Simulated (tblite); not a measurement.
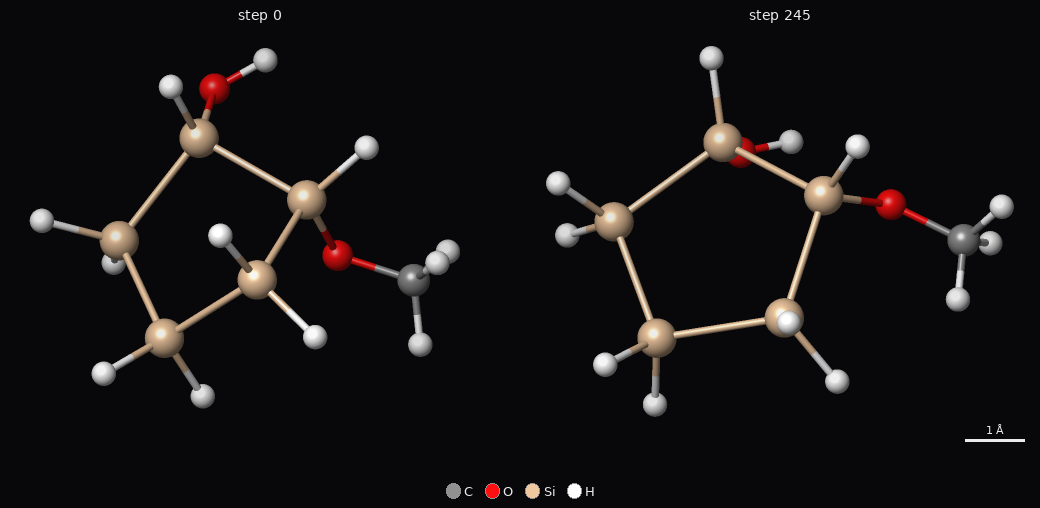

The structure of CH$_{12}$O$_{2}$Si$_{5}$ before (left) and after (right) a relaxation, at one scale.

Style: ball-and-stick. Shown at a tilt.

All numbers below come from GFN2-xTB geometry optimisation, gas phase in tblite. 

Question: What changed between the two?

Answer: The atom that moves furthest after the best rigid fit is an H atom (1.71 Å). Largest moves by element: H 1.71 Å, O 1.18 Å, C 0.94 Å, Si 0.81 Å. Near-neighbour distances that change, for instance: Si–Si 2.220 → 2.340 Å, Si–Si 2.229 → 2.323 Å, Si–Si 2.260 → 2.342 Å, O–Si 1.711 → 1.637 Å. Bond angles that change, for instance: C–O–Si 113.6° → 127.3°, Si–O–H 108.7° → 120.6°, H–Si–H 113.2° → 101.6°. Groups turn about C–O by about 75°, Si–Si by about 60°, Si–Si by about 50°. After 245 geometry steps the energy has fallen by 109.8 kJ/mol.

Cost: the GFN2-xTB geometry optimisation behind this (20 atoms in its input) took 12 s (wall time) on one thread of AMD EPYC, with a peak memory of 0.18 GiB. The host was shared, so the time is rough.
